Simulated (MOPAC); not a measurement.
Sn2O2F4: geometry relaxation

The run: geometry relaxation of Sn2O2F4 (cyclo-(F2SnO)2). Method and program: PM6-D3, closed shell, dispersion D3, COSMO solvent chloroform (MOPAC 23.2.5).

The geometry comes from this level: GFN2-xTB.

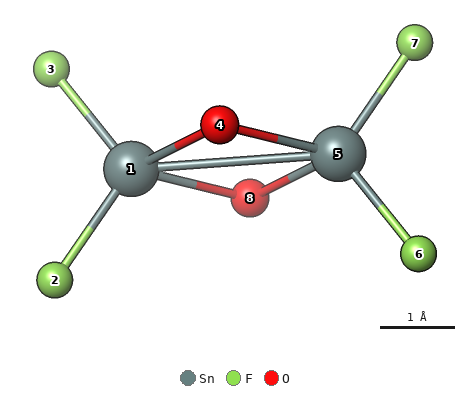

Fig. 1: The input geometry (ball-and-stick view, seen at a tilt; atoms are numbered from 1 in the order of the input). Sticks mark near contacts.

Key numbers

| quantity | value |
| --- | --- |
| outcome | converged |
| total energy | −96.202601 hartree |
| dispersion energy | −0.001194 hartree |
| heat of formation | −312.96 kcal/mol |
| basis functions | 32 |
| largest force | 0.049 eV/Å |
| HOMO | −11.73 eV |
| LUMO | −2.11 eV |
| dipole moment | 0.09 D |
| hardware | 1 thread of Arm Neoverse N1, 16 GiB of memory available, shared host |
| wall time | 1.6 s |
| peak memory | 0.12 GiB |

Notes

MOPAC's energies along a path are heats of formation.

Input file (job.py)
```python
from ase.calculators.mopac import MOPAC
from ase.optimize import BFGS
from ase import Atoms

molecule = Atoms(
    ['Sn', 'F', 'F', 'O', 'Sn', 'F', 'F', 'O'],
    positions=[
        [-0.616710, -0.463430, 1.190280],
        [-1.506020, -2.110110, 1.368760],
        [-0.657470, 0.482850, 2.814030],
        [1.150080, -0.585490, 0.367160],
        [0.616130, 0.463090, -1.190330],
        [0.654270, -0.478070, -2.817020],
        [1.510490, 2.106780, -1.364880],
        [-1.150770, 0.584380, -0.367990],
    ],
)
pm = MOPAC(label="job", method="PM6-D3", task="1SCF GRADIENTS EPS=4.71 AUX(PRECISION=9) THREADS=1", charge=0)
molecule.calc = pm
opt = BFGS(molecule, trajectory="opt.traj")
done = opt.run(fmax=0.05, steps=80)
print("converged:", done)
e = molecule.get_potential_energy()
print(f"heat of formation: {e:.6f} eV")
print("forces (eV/A):")
for sym, f in zip(molecule.get_chemical_symbols(), molecule.get_forces()):
    print(f"{sym:2s} {f[0]:10.5f} {f[1]:10.5f} {f[2]:10.5f}")
homo, lumo = pm.get_homo_lumo_levels()
print(f"HOMO {homo:.3f} eV, LUMO {lumo:.3f} eV, gap {lumo - homo:.3f} eV")
print("heat of formation (kcal/mol): %.4f" % (pm.get_final_heat_of_formation() / 0.0433641153))
print("final positions (A):")
for atom in molecule:
    print(f"{atom.symbol:2s} {atom.x:11.6f} {atom.y:11.6f} {atom.z:11.6f}")
```

Launch command:
```bash
export ASE_MOPAC_COMMAND="mopac PREFIX.mop > /dev/null 2>&1"
python job.py
```

Log
```
Step          Energy          fmax
BFGS:    0       -12.673163        2.195530
BFGS:    1       -12.892887        1.304236
BFGS:    2       -13.243844        1.559805
BFGS:    3       -13.385186        0.966454
BFGS:    4       -13.436234        0.618249
BFGS:    5       -13.468947        0.412556
BFGS:    6       -13.487939        0.338192
BFGS:    7       -13.491104        0.237435
BFGS:    8       -13.494883        0.188018
BFGS:    9       -13.498329        0.237081
BFGS:   10       -13.516586        0.380983
BFGS:   11       -13.532736        0.642281
BFGS:   12       -13.548970        0.650637
BFGS:   13       -13.562570        0.345761
BFGS:   14       -13.571229        0.049052
converged: True
heat of formation: -13.571229 eV
forces (eV/A):
Sn   -0.01275   -0.01139    0.02683
F     0.02234    0.03424   -0.00147
F     0.00319   -0.01646   -0.03398
O    -0.00781    0.00753   -0.00714
Sn    0.02802   -0.00104   -0.01713
F    -0.00475    0.01821    0.04530
F    -0.02681   -0.03619   -0.00020
O    -0.00143    0.00510   -0.01222
HOMO -11.727 eV, LUMO -2.108 eV, gap 9.619 eV
heat of formation (kcal/mol): -312.9599
final positions (A):
Sn   -0.686350   -0.523261    1.330169
F    -1.651221   -2.205582    1.636193
F    -0.788901    0.378046    3.071595
O     1.042063   -0.528440    0.332786
Sn    0.687283    0.519577   -1.333894
F     0.789857   -0.374741   -3.079005
F     1.645933    2.208386   -1.624374
O    -1.038664    0.526014   -0.333460
```

Trajectory as extended XYZ (Å, eV, eV/Å), 13 of the 15 frames kept, from step=0 to step=14
```
8
Properties=species:S:1:pos:R:3:forces:R:3 step=0 energy=-12.67316
Sn   -0.6167   -0.4634    1.1903   -0.1000  -0.0890   0.1866
F    -1.5060   -2.1101    1.3688   -1.0499  -1.8801   0.2819
F    -0.6575    0.4829    2.8140   -0.0804   1.0421   1.9159
O     1.1501   -0.5855    0.3672   -0.3437   0.1825  -0.1042
Sn    0.6161    0.4631   -1.1903    0.0904   0.0545  -0.1923
F     0.6543   -0.4781   -2.8170    0.0802  -1.0361  -1.9169
F     1.5105    2.1068   -1.3649    1.0582   1.9039  -0.2754
O    -1.1508    0.5844   -0.3680    0.3453  -0.1778   0.1044
8
Properties=species:S:1:pos:R:3:forces:R:3 step=1 energy=-12.89289
Sn   -0.6181   -0.4647    1.1929   -0.5092  -0.3902   0.9858
F    -1.5210   -2.1370    1.3728   -0.6384  -1.1148   0.2050
F    -0.6586    0.4977    2.8414   -0.0632   0.5908   1.1520
O     1.1452   -0.5829    0.3657   -0.3232   0.1712  -0.0904
Sn    0.6174    0.4639   -1.1931    0.5119   0.3789  -0.9880
F     0.6554   -0.4929   -2.8444    0.0651  -0.5920  -1.1603
F     1.5256    2.1340   -1.3688    0.6311   1.1176  -0.1979
O    -1.1458    0.5818   -0.3665    0.3260  -0.1616   0.0937
8
Properties=species:S:1:pos:R:3:forces:R:3 step=2 energy=-13.24384
Sn   -0.6387   -0.4806    1.2326   -0.6646  -0.5033   1.2992
F    -1.5574   -2.2010    1.3838   -0.0773  -0.0559   0.1248
F    -0.6620    0.5322    2.9073   -0.0566  -0.0463   0.1192
O     1.1289   -0.5743    0.3610   -0.4671   0.2396  -0.1410
Sn    0.6380    0.4789   -1.2329    0.6832   0.5163  -1.3037
F     0.6588   -0.5273   -2.9106    0.0572   0.0409  -0.1283
F     1.5618    2.1984   -1.3795    0.0577   0.0430  -0.1182
O    -1.1295    0.5736   -0.3617    0.4675  -0.2343   0.1481
8
Properties=species:S:1:pos:R:3:forces:R:3 step=4 energy=-13.43623
Sn   -0.6763   -0.5094    1.3058   -0.1495  -0.1162   0.2999
F    -1.5922   -2.2582    1.4000    0.1232   0.3538   0.1482
F    -0.6680    0.5589    2.9697   -0.0864  -0.3214  -0.2350
O     1.0908   -0.5545    0.3494   -0.5242   0.2695  -0.1694
Sn    0.6760    0.5074   -1.3064    0.1538   0.1237  -0.3003
F     0.6650   -0.5542   -2.9736    0.0893   0.3184   0.2288
F     1.5958    2.2556   -1.3950   -0.1365  -0.3589  -0.1413
O    -1.0911    0.5543   -0.3498    0.5304  -0.2690   0.1691
8
Properties=species:S:1:pos:R:3:forces:R:3 step=5 energy=-13.46895
Sn   -0.6856   -0.5166    1.3243    0.0781   0.0548  -0.1479
F    -1.5951   -2.2589    1.4067    0.0301   0.1786   0.1690
F    -0.6714    0.5551    2.9745   -0.0925  -0.2191  -0.0578
O     1.0698   -0.5437    0.3427   -0.3495   0.1788  -0.1152
Sn    0.6855    0.5147   -1.3250   -0.0774  -0.0544   0.1488
F     0.6684   -0.5504   -2.9787    0.0951   0.2200   0.0532
F     1.5982    2.2562   -1.4015   -0.0367  -0.1779  -0.1643
O    -1.0699    0.5436   -0.3431    0.3528  -0.1808   0.1143
8
Properties=species:S:1:pos:R:3:forces:R:3 step=6 energy=-13.48794
Sn   -0.6872   -0.5179    1.3275    0.1482   0.1066  -0.2847
F    -1.5937   -2.2521    1.4123   -0.0578   0.0147   0.1790
F    -0.6744    0.5473    2.9717   -0.0920  -0.1185   0.1035
O     1.0553   -0.5363    0.3380   -0.1489   0.0734  -0.0506
Sn    0.6872    0.5161   -1.3282   -0.1503  -0.1090   0.2793
F     0.6715   -0.5427   -2.9761    0.0942   0.1202  -0.1036
F     1.5965    2.2494   -1.4068    0.0531  -0.0064  -0.1726
O    -1.0553    0.5361   -0.3384    0.1535  -0.0811   0.0497
8
Properties=species:S:1:pos:R:3:forces:R:3 step=7 energy=-13.49110
Sn   -0.6852   -0.5165    1.3239    0.1048   0.0702  -0.2010
F    -1.5929   -2.2466    1.4178   -0.0873  -0.0449   0.1770
F    -0.6774    0.5403    2.9701   -0.0889  -0.0793   0.1579
O     1.0467   -0.5319    0.3352    0.0042  -0.0015   0.0014
Sn    0.6852    0.5148   -1.3247   -0.1072  -0.0809   0.1958
F     0.6746   -0.5357   -2.9746    0.0914   0.0809  -0.1573
F     1.5955    2.2440   -1.4121    0.0836   0.0547  -0.1715
O    -1.0465    0.5315   -0.3356   -0.0006   0.0008  -0.0022
8
Properties=species:S:1:pos:R:3:forces:R:3 step=8 energy=-13.49488
Sn   -0.6828   -0.5150    1.3194    0.0219   0.0103  -0.0388
F    -1.5942   -2.2436    1.4254   -0.0766  -0.0291   0.1692
F    -0.6814    0.5337    2.9723   -0.0848  -0.0866   0.1356
O     1.0404   -0.5287    0.3331    0.1291  -0.0651   0.0415
Sn    0.6828    0.5131   -1.3204   -0.0209  -0.0130   0.0393
F     0.6787   -0.5290   -2.9768    0.0873   0.0858  -0.1377
F     1.5964    2.2412   -1.4195    0.0704   0.0336  -0.1665
O    -1.0401    0.5283   -0.3335   -0.1264   0.0641  -0.0427
8
Properties=species:S:1:pos:R:3:forces:R:3 step=9 energy=-13.49833
Sn   -0.6808   -0.5139    1.3158   -0.0654  -0.0475   0.1301
F    -1.5973   -2.2420    1.4360   -0.0427   0.0208   0.1563
F    -0.6868    0.5261    2.9777   -0.0791  -0.1134   0.0769
O     1.0369   -0.5269    0.3319    0.2017  -0.1066   0.0647
Sn    0.6809    0.5118   -1.3169    0.0683   0.0545  -0.1284
F     0.6843   -0.5214   -2.9823    0.0813   0.1120  -0.0790
F     1.5991    2.2399   -1.4299    0.0385  -0.0204  -0.1529
O    -1.0363    0.5263   -0.3324   -0.2024   0.1007  -0.0676
8
Properties=species:S:1:pos:R:3:forces:R:3 step=10 energy=-13.51659
Sn   -0.6792   -0.5132    1.3131   -0.1644  -0.1216   0.3162
F    -1.6044   -2.2400    1.4585    0.0048   0.1038   0.1311
F    -0.6983    0.5108    2.9901   -0.0671  -0.1512  -0.0133
O     1.0333   -0.5251    0.3307    0.2789  -0.1315   0.0878
Sn    0.6793    0.5110   -1.3144    0.1633   0.1268  -0.3200
F     0.6961   -0.5062   -2.9950    0.0703   0.1429   0.0095
F     1.6054    2.2385   -1.4517   -0.0118  -0.1040  -0.1294
O    -1.0323    0.5242   -0.3314   -0.2739   0.1348  -0.0819
8
Properties=species:S:1:pos:R:3:forces:R:3 step=12 energy=-13.54897
Sn   -0.6802   -0.5167    1.3167   -0.2818  -0.2084   0.5417
F    -1.6357   -2.2264    1.5639    0.1258   0.2583   0.0216
F    -0.7519    0.4366    3.0450   -0.0144  -0.1842  -0.2350
O     1.0324   -0.5241    0.3301    0.2416  -0.1141   0.0787
Sn    0.6804    0.5137   -1.3197    0.2891   0.2134  -0.5424
F     0.7514   -0.4326   -3.0512    0.0216   0.1745   0.2206
F     1.6330    2.2275   -1.5541   -0.1285  -0.2631  -0.0185
O    -1.0296    0.5220   -0.3306   -0.2535   0.1237  -0.0667
8
Properties=species:S:1:pos:R:3:forces:R:3 step=13 energy=-13.56257
Sn   -0.6844   -0.5213    1.3256   -0.1408  -0.1088   0.2965
F    -1.6496   -2.2137    1.6204    0.0941   0.1731  -0.0145
F    -0.7807    0.3931    3.0691    0.0015  -0.1052  -0.1740
O     1.0384   -0.5266    0.3318    0.0744  -0.0392   0.0211
Sn    0.6848    0.5179   -1.3295    0.1637   0.1031  -0.2756
F     0.7814   -0.3896   -3.0764   -0.0038   0.1025   0.1817
F     1.6450    2.2161   -1.6089   -0.0979  -0.1754   0.0061
O    -1.0348    0.5241   -0.3320   -0.0914   0.0499  -0.0411
8
Properties=species:S:1:pos:R:3:forces:R:3 step=14 energy=-13.57123
Sn   -0.6864   -0.5233    1.3302   -0.0127  -0.0114   0.0268
F    -1.6512   -2.2056    1.6362    0.0223   0.0342  -0.0015
F    -0.7889    0.3780    3.0716    0.0032  -0.0165  -0.0340
O     1.0421   -0.5284    0.3328   -0.0078   0.0075  -0.0071
Sn    0.6873    0.5196   -1.3339    0.0280  -0.0010  -0.0171
F     0.7899   -0.3747   -3.0790   -0.0048   0.0182   0.0453
F     1.6459    2.2084   -1.6244   -0.0268  -0.0362  -0.0002
O    -1.0387    0.5260   -0.3335   -0.0014   0.0051  -0.0122
```

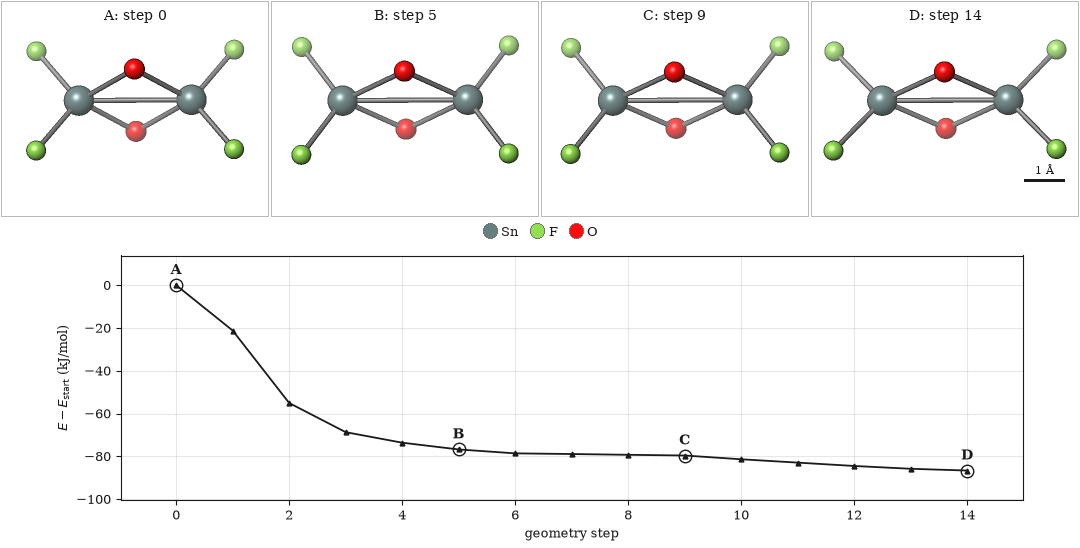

Fig. 2: Frames of the relaxation (ball-and-stick view, seen at a tilt) above the curves, on which the letters mark them (steps are counted from 0).

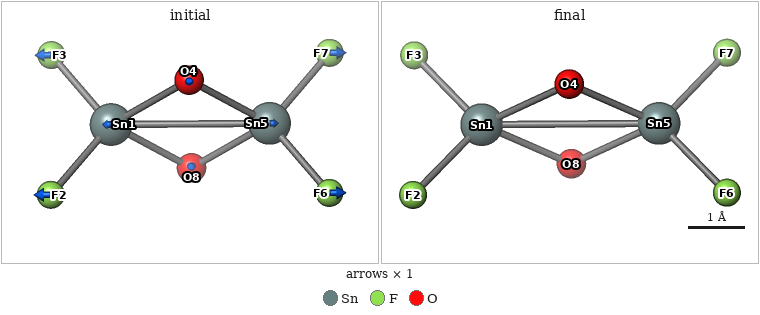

Fig. 3: Before (left) and after (right) the relaxation, at one scale (ball-and-stick view, seen at a tilt). The blue arrows give the displacements, at true length. The largest move after the best rigid fit is that of F2, 0.32 Å. By element the largest moves are F 0.32 Å, Sn 0.17 Å, O 0.13 Å. Among the contacts that change: Sn1–Sn5 2.836 → 3.174 Å, Sn1–F2 1.880 → 1.963 Å, O4–Sn5 1.952 → 2.001 Å, Sn5–O8 1.953 → 1.995 Å. Among the angles that change: O4–Sn1–O8 86.8° → 74.8°, Sn1–O4–Sn5 93.2° → 105.2°, F2–Sn1–F3 110.4° → 103.3°. After 14 geometry steps the energy has fallen by 86.7 kJ/mol. The largest force component goes from 1.9 to 0.045 eV/Å. (Atoms are counted from 1 in the order of the input.)

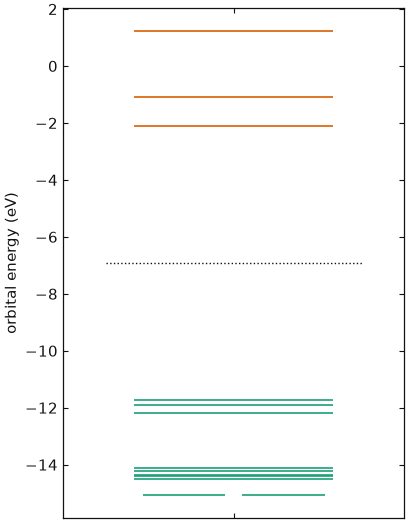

Fig. 4: Orbital energies near the frontier; the dotted line parts filled from empty levels, and levels within 0.02 eV of each other stand side by side. Highest filled −11.73 eV, lowest empty −2.11 eV, 9.62 eV apart.
